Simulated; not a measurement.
**CH₆SiTe: single-point calculation**

- system: CH₆SiTe, SMILES C[SiH2][TeH]
- method: CCSD/def2-SVP, RHF, core potentials def2-SVP

The geometry comes from this level: PBE0-D4/def2-TZVP.

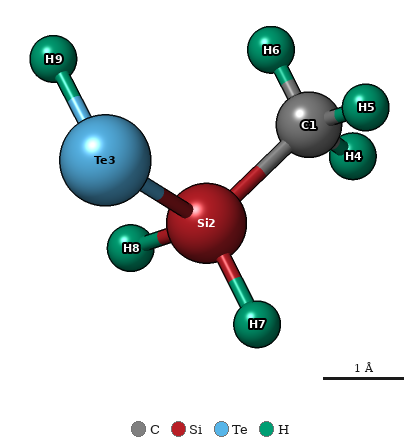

Figure 1. The structure (ball-and-stick view, seen at a tilt; atoms are numbered from 1 in the order of the input).

The input:
```yaml
crystal:
  periodic: [false, false, false]
  atoms:
    - {symbol: C, position_ang: [-0.793600, 0.726300, -0.609100]}
    - {symbol: Si, position_ang: [0.377700, -0.686600, -0.266400]}
    - {symbol: Te, position_ang: [1.980400, -0.179800, 1.584400]}
    - {symbol: H, position_ang: [-1.456300, 0.475200, -1.442000]}
    - {symbol: H, position_ang: [-0.240000, 1.632000, -0.862400]}
    - {symbol: H, position_ang: [-1.409800, 0.936300, 0.267700]}
    - {symbol: H, position_ang: [1.262200, -0.952200, -1.431600]}
    - {symbol: H, position_ang: [-0.380500, -1.924300, 0.053300]}
    - {symbol: H, position_ang: [0.748200, -0.073200, 2.689000]}
basis:
  gaussian:
    orbitals: def2-SVP
magnetization:
  spin_polarized: false
  initial_magnetization: 0
correlation:
  method: ccsd
  frozen_orbitals: {C: 1, H: 0, Si: 5, Te: 4}
accuracy: high
scf:
  omitted_lower_state_checks: [cluster_reference, increment]
```

Command:
```bash
dft run job.yaml --threads 1 --pin off --max-ram 2610MiB --events-out events.jsonl --progress --plain --runs-dir runs
```

Log:
```
Functional definition: HF
  name "HF"
  exchange = exact_x
  correlation = 0
these checks for a lower state are left out or cut short: cluster_reference, increment
2131 factors; integrals over basis functions are off by at most 3.5e-9 eV
mean field evaluation 1: about -16248.5871 eV, gradient 2.2e1 eV
mean field evaluation 2: about -16248.6688 eV, gradient 2.2e1 eV
mean field evaluation 4: about -16250.3065 eV, gradient 2.2e0 eV
mean field evaluation 8: about -16250.3296 eV, gradient 1.0e-1 eV
mean field evaluation 16: about -16250.3297 eV, gradient 1.6e-8 eV
mean field -16250.32971477 eV, -597.1886021487 hartree, gradient 1.6e-8 eV, S^2 0.000000; 0 other end points of the search recorded, 0 dependent functions left out
10 core orbitals not correlated: weight in the atoms' cores, before any rotation towards them, 1.000 or more for the frozen orbitals, at most 0.000 for the correlated occupied ones
reference -16250.32971477 eV, -597.1886021487 hartree; 15, 15 occupied and 63, 63 virtual orbitals, 2131 factors
second order -10.09607739 eV of doubles, -0.00000000 eV of singles
cycle   1  -11.02816466 eV  change   -9.3e-1 eV  update   7.8e-2
cycle   2  -11.38464573 eV  change   -3.6e-1 eV  update   2.5e-2
cycle   3  -11.42156744 eV  change   -3.7e-2 eV  update   7.6e-3
cycle   4  -11.42016736 eV  change    1.4e-3 eV  update   2.2e-3
cycle   5  -11.41966728 eV  change    5.0e-4 eV  update   6.8e-4
cycle   6  -11.41953675 eV  change    1.3e-4 eV  update   2.1e-4
cycle   7  -11.41953492 eV  change    1.8e-6 eV  update   6.1e-5
cycle   8  -11.41954284 eV  change   -7.9e-6 eV  update   2.1e-5
cycle   9  -11.41953832 eV  change    4.5e-6 eV  update   6.5e-6
cycle  10  -11.41953688 eV  change    1.4e-6 eV  update   2.0e-6
cycle  11  -11.41953765 eV  change   -7.7e-7 eV  update   6.9e-7
cycle  12  -11.41953778 eV  change   -1.2e-7 eV  update   2.5e-7
cycle  13  -11.41953791 eV  change   -1.3e-7 eV  update   9.0e-8
cycle  14  -11.41953795 eV  change   -4.4e-8 eV  update   4.3e-8
cycle  15  -11.41953795 eV  change    3.4e-9 eV  update   2.8e-8
cycle  16  -11.41953796 eV  change   -7.0e-9 eV  update   2.1e-8
cycle  17  -11.41953796 eV  change   -6.7e-9 eV  update   1.4e-7
cycle  18  -11.41953796 eV  change    4.0e-9 eV  update   4.0e-8
cycle  19  -11.41953795 eV  change    1.3e-8 eV  update   1.1e-8
cycle  20  -11.41953794 eV  change    2.6e-9 eV  update   3.5e-9
cycle  21  -11.41953794 eV  change    1.2e-9 eV  update   1.2e-9
Total energy: -16261.74925271 eV, -597.6082624277 hartree
Checks for a lower state left out: cluster_reference, increment
```

Summary:

```csv
quantity,value
outcome,converged
total energy,−597.608262 hartree
SCF energy,−597.188602 hartree
MP2 energy,−597.559626 hartree
CCSD energy,−597.608262 hartree
correlation energy,−0.419660 hartree
basis functions,88
T1 diagnostic,0.009
SCF solution under orbital rotations,stable
hardware,"1 thread of Arm Neoverse V1, 24 GiB of memory available, shared host"
wall time,19 s
peak memory,0.52 GiB
```
